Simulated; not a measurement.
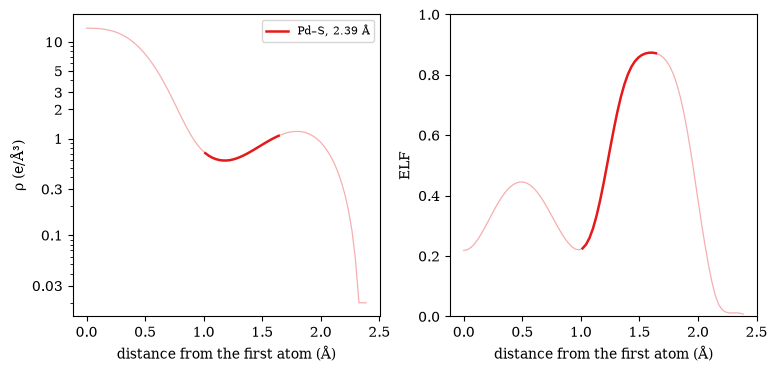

PdS2 (slab). Valence charge density (pseudo) and electron localisation function along straight lines between neighbouring atoms. Thin, pale parts lie inside the atomic spheres.

Computed with DFT PBE+D3(BJ), scalar-relativistic, plane waves, PAW.

Core electrons are frozen (PAW), and the valence fields are smoothed inside the atomic spheres.

### What can be read from the curves?

Pd–S (2.39 Å): ρ at the midpoint is about 0.59 e/Å³; the ELF peaks at about 0.85 in the valence shell of S, 0.8 Å from its nucleus, and is about 0.45 at the midpoint.

The PBE+D3(BJ) single point behind this took 27 s (wall time) on one thread of Intel Xeon Platinum 8488C (Sapphire Rapids). Shared host; development build.
